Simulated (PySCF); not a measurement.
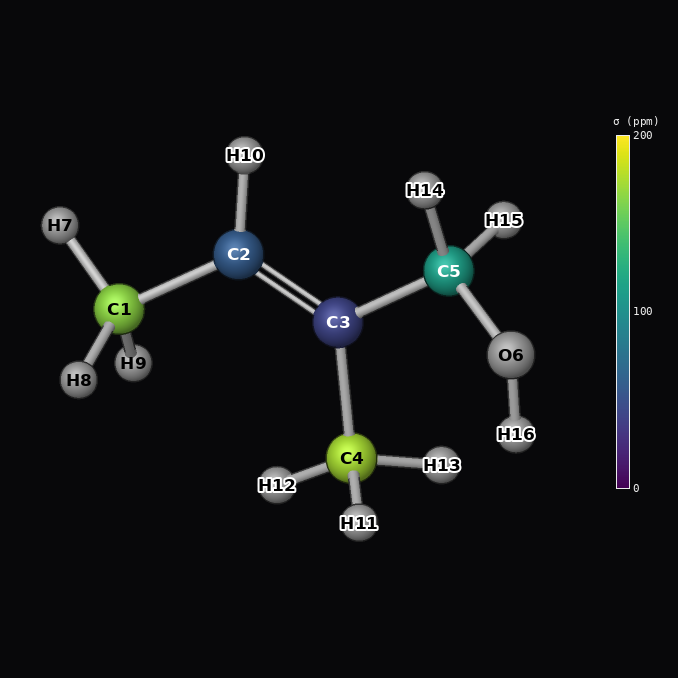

Atoms are coloured by their isotropic NMR shieldings (C only, the others grey). Geometry: a frame of a GFN2-xTB molecular-dynamics simulation, not a minimum. Level of theory: GIAO PBE0/pcSseg-1 NMR shielding, non-relativistic, gas phase (PySCF 2.14.0).

### Which C atom is the most shielded (lowest chemical shift)?

C4 (173.5 ppm).

### Which C atom is the least shielded (highest chemical shift)?

C3 (41.9 ppm).

### How wide is the range of C shifts?

131.6 ppm.

Give the isotropic NMR shieldings of the C atoms atom by atom.

```
atom  σ (ppm)
  C1    165.9
  C2     58.2
  C3     41.9
  C4    173.5
  C5    112.5
```

Timing: the PBE0/pcSseg-1 NMR shielding run behind this (16 atoms in its input) took 38 s on one thread (processor not recorded).
